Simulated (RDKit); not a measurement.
Run report: CH₄F₂OSi, geometry relaxation

- system: CH₄F₂OSi, SMILES FC(F)O[SiH3]
- method: UFF (RDKit 2026.09.1)

The geometry comes from this level: GFN2-xTB.

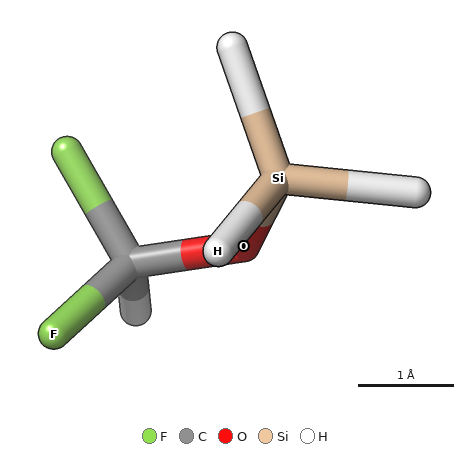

Fig. 1: The structure as given in the input (stick view, seen at a tilt). Bond lengths as drawn: C–F 1.36 Å, C–H 1.10 Å, C–O 1.32 Å, H–Si 1.45 to 1.46 Å and O–Si 1.67 Å.

Input (ff.py)
```python
import json
import numpy as np
from rdkit import Chem
from rdkit.Chem import AllChem

mol = Chem.MolFromMolFile("mol.sdf", removeHs=False)
symbols = [a.GetSymbol() for a in mol.GetAtoms()]
start = mol.GetConformer().GetPositions().copy()

ff = AllChem.UFFGetMoleculeForceField(mol)
e0 = ff.CalcEnergy()
print(f"start   E = {e0:.5f} kcal/mol")
path, flag, n = [], 1, 0
while flag and n < 2000:
    flag = ff.Minimize(maxIts=50, forceTol=0.0001)
    n += 50
    path.append((n, ff.CalcEnergy(), mol.GetConformer().GetPositions().tolist()))
    print(f"{n:5d}   E = {path[-1][1]:.5f} kcal/mol")
print("converged" if flag == 0 else "iteration limit reached")
final = mol.GetConformer().GetPositions()
for a, p in zip(symbols, final):
    print(f"{a:<2} {p[0]:11.5f} {p[1]:11.5f} {p[2]:11.5f}")
print(f"energy gained {e0 - path[-1][1]:.4f} kcal/mol")
json.dump(dict(symbols=symbols, start=start.tolist(), start_energy=e0, energy=path[-1][1], final=final.tolist(), path=path, success=flag == 0), open("results.json", "w"))
```

File mol.sdf
```

     RDKit          3D

  9  8  0  0  0  0  0  0  0  0999 V2000
    1.6806   -0.0404   -0.9746 F   0  0  0  0  0  0  0  0  0  0  0  0
    1.2502   -0.2656    0.2945 C   0  0  0  0  0  0  0  0  0  0  0  0
    1.4321    0.9228    0.9283 F   0  0  0  0  0  0  0  0  0  0  0  0
   -0.0017   -0.6670    0.3351 O   0  0  0  0  0  0  0  0  0  0  0  0
   -1.3366    0.1434   -0.2445 Si  0  0  0  0  0  4  0  0  0  0  0  0
    1.9335   -0.9989    0.7547 H   0  0  0  0  0  0  0  0  0  0  0  0
   -2.3154   -0.8581    0.1424 H   0  0  0  0  0  0  0  0  0  0  0  0
   -1.1870    0.3401   -1.6832 H   0  0  0  0  0  0  0  0  0  0  0  0
   -1.4558    1.4236    0.4472 H   0  0  0  0  0  0  0  0  0  0  0  0
  2  1  1  0
  3  2  1  0
  4  2  1  0
  5  4  1  0
  6  2  1  0
  7  5  1  0
  8  5  1  0
  9  5  1  0
M  END
$$$$
```

Command:
```bash
python ff.py
```

What the program printed
```
start   E = 27.76264 kcal/mol
   50   E = 5.33503 kcal/mol
converged
F      1.56736    -0.08617    -1.03785
C      1.24881    -0.27740     0.29841
F      1.30801     0.92490     0.98732
O     -0.00916    -0.89705     0.44667
Si    -1.25642     0.11063    -0.21615
H      2.01584    -0.95083     0.73284
H     -2.55517    -0.55794    -0.04875
H     -1.02260     0.33262    -1.65149
H     -1.29677     1.40114     0.48891
energy gained 22.4276 kcal/mol
```

Key numbers

```tsv
quantity	value
outcome	converged
total energy	0.008502 hartree
hardware	1 thread of AMD EPYC (Zen 5), 128 GiB of memory available, shared host
peak memory	0.072 GiB
```

Cost: the RDKit run behind this (9 atoms in its input) took 0.18 s (wall time) on one thread of AMD EPYC 9R45 (Zen 5). The machine was shared, so the time is rough.
